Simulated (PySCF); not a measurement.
# Single-point calculation, with input and output: TiOF₂

TiOF₂, computed with RKS r2SCAN-D4/def2-TZVPP, density fitting (PySCF 2.14.0).

The geometry comes from this level: PBE0-D4/def2-TZVP.

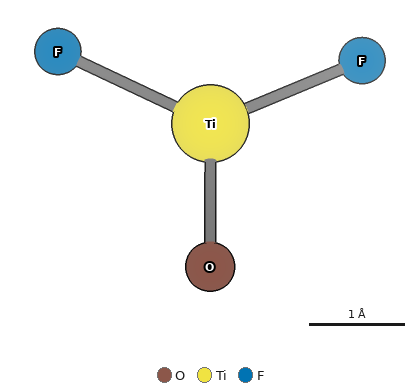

**Figure 1.** The structure as given in the input (ball-and-stick view, seen at a tilt). Sticks mark near contacts. Bond lengths as drawn: F–Ti 1.79 Å and O–Ti 1.59 Å.

### Input
```python
import json, numpy as np
from pyscf import gto, scf, dft, mp, cc
EV, BOHR = 27.211386245988, 0.529177210903
mol = gto.M(atom="""
O 0.283867 -0.808300 1.908243
Ti 0.032919 -0.241718 0.442133
F -1.009205 -1.241655 -0.612867
F 0.678769 1.393972 0.115589
""", basis="def2-tzvpp", charge=0, spin=0, max_memory=4335, verbose=0)
def mean_field(mol, dm=None):
    mf = dft.RKS(mol, xc="r2scan").density_fit()
    mf.conv_tol = 1e-9; mf.grids.level = 4
    mf.kernel(dm0=dm)
    if not mf.converged: mf = mf.newton().run(mf.mo_coeff, mf.mo_occ)
    assert mf.converged
    return mf
def d4(mol):
    from pyscf.dispersion.dftd4 import DFTD4Dispersion
    real = gto.M(atom=[(mol.atom_pure_symbol(i), mol.atom_coord(i)) for i in range(4)], unit='B', charge=mol.charge, spin=None, basis='def2-svp', verbose=0)
    r = DFTD4Dispersion(real, xc="r2scan", atm=True).get_dispersion(grad=True); return r["energy"], r["gradient"]
def energy_and_gradient(mol, dm=None):
    mf = mean_field(mol, dm); e, g = d4(mol)
    return mf, (mf.e_tot + e) * EV, (mf.nuc_grad_method().kernel()[:4] + g) * EV / BOHR
out = {}
mf = mean_field(mol); e = d4(mol)[0]
out.update(energy=(mf.e_tot + e) * EV, converged=True, dispersion=e * EV)
out['s2'] = mf.spin_square()[0]; out['nelec'] = mol.nelec
print(f"Total energy {out['energy']:.6f} eV, <S^2> {out['s2']:.4f}")
json.dump(out, open("out.json", "w"), default=float)
```

Machine: 2 threads of AMD EPYC, 23 GiB of memory available, shared host.

Run as:
```bash
OMP_NUM_THREADS=2 python run.py
```

### Log
```
Total energy -30600.688682 eV, <S^2> 0.0000
```

### Key numbers

```tsv
quantity	value
outcome	converged
total energy	−30600.6887 eV
dispersion energy	−0.0145 eV
wall time	13 s (CPU time 24 s)
peak memory	0.61 GiB
```
